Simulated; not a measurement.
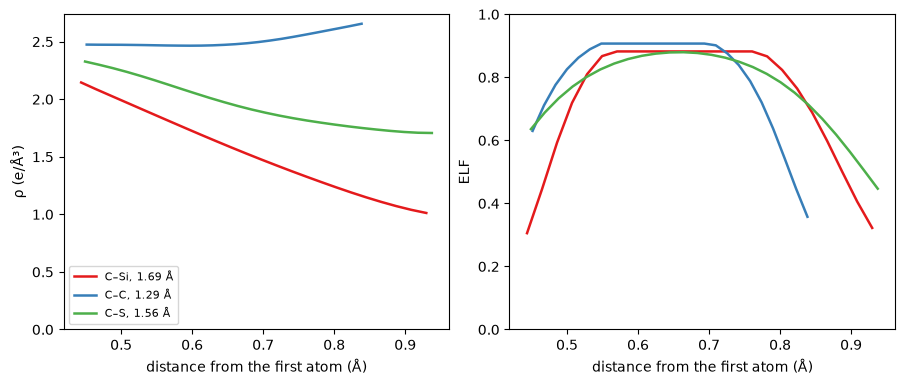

The picture shows: C2SSi (SMILES [Si]=C=C=S). Total electron density and electron localisation function along straight lines between neighbouring atoms. The curves leave out the atomic cores.

Geometry: PBE0-D3(BJ)/def2-SVP.

The calculation used isolated molecule in a Gaussian basis; Kohn-Sham density functional theory, functional PBE0.

Question: What can be read from the curves?

Answer: C–Si (1.69 Å): ρ is about 1.1 e/Å³ halfway; the ELF peaks at about 0.90 between the atoms; localised, covalent bonding.
C–C (1.29 Å): ρ at the midpoint is about 2.5 e/Å³; the ELF peaks at about 0.90 between the atoms: a short, multiple covalent bond.
C–S (1.56 Å): ρ is about 1.8 e/Å³ halfway; the ELF peaks at about 0.90 between the atoms; a covalent bond.

Time and hardware: the run behind this (4 atoms in its input) took 6.3 s of wall time on one thread of Arm Neoverse V1. The host was shared, and the program was a development build.
